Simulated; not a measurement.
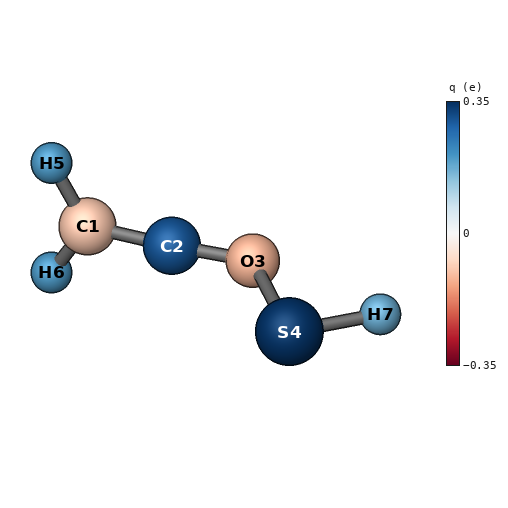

Atoms are coloured by their Mulliken charges. Charge +1, singlet. Computed geometry: PBE-D4/def2-SVP optimisation. No frequency run is at hand to confirm it as a minimum. Properties computed with RKS PBE-D4/def2-SVP.

> Which atom carries the highest charge (most positive or least negative)?

S4 (0.34 e).

> And the lowest?

O3 (−0.12 e).

Give the Mulliken charges atom by atom.

```json
{"atom": "C1", "value (e)": "−0.10"}
{"atom": "C2", "value (e)": "0.30"}
{"atom": "O3", "value (e)": "−0.12"}
{"atom": "S4", "value (e)": "0.34"}
{"atom": "H5", "value (e)": "0.20"}
{"atom": "H6", "value (e)": "0.20"}
{"atom": "H7", "value (e)": "0.17"}
```

Mulliken values depend strongly on the basis set and can even reverse the polarity of a bond.

Timing: the run behind this (7 atoms in its input) took 11 s on 2 threads of Intel Xeon Platinum 8488C. The host was shared with other jobs. The program was a development build.
